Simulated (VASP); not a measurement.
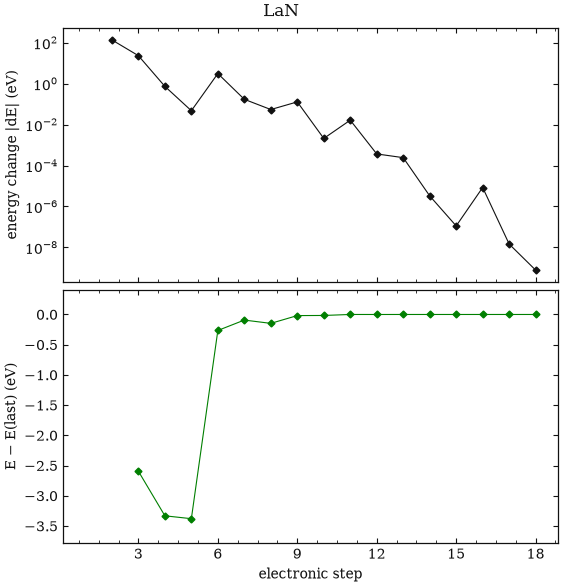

The plot shows the electronic steps of a calculation: energy change |dE|, free energy less its last value. The first two energies lie far off the scale and aren't drawn.

LaN (2 atoms in the cell), run with VASP.

INCAR
```
ENCUT = 520.000000
SIGMA = 0.010000
EDIFF = 1.00e-07
GGA = PS
PREC = Accurate
IBRION = -1
ISIF = 2
ISMEAR = 0
NBANDS = 15
NELM = 120
NSW = 0
LASPH = .TRUE.
LCHARG = .FALSE.
LWAVE = .FALSE.
LREAL = .FALSE.
AMIX = 0.2
BMIX = 0.0001
```

KPOINTS
```
KPOINTS created by Atomic Simulation Environment
0
Gamma
8 8 8
0 0 0
```

POSCAR
```
La N
 1.0000000000000000
    -0.0000000000000000    2.8023844609347810    2.8023844609347810
     2.8023844609347810    0.0000000000000000    2.8023844609347810
     2.8023844609347810    2.8023844609347810    0.0000000000000000
 La  N
   1   1
Cartesian
  0.0000000000000000  0.0000000000000000 -0.0000000000000000
  1.4011922304673903  1.4011922304673903  1.4011922304673903
```

**How did this run end?**

Converged, in 18 steps. The energy change falls unevenly and jumps up by a factor of two or more 4 times on the way down, most sharply at step 16 (by a factor of about 80). The jump at step 6 comes where the charge density, held fixed for the first 5 steps, starts to be updated.

**What is the energy change at the start and at the end?**

It starts near 100 and ends near 8 × 10⁻¹⁰ eV.

The VASP run behind this (2 atoms in its input) took 39 s on one MPI rank of Intel Xeon Platinum 8488C. The command was `mpirun -np 1 vasp_std`. The host was shared with other jobs, which can slow a run.
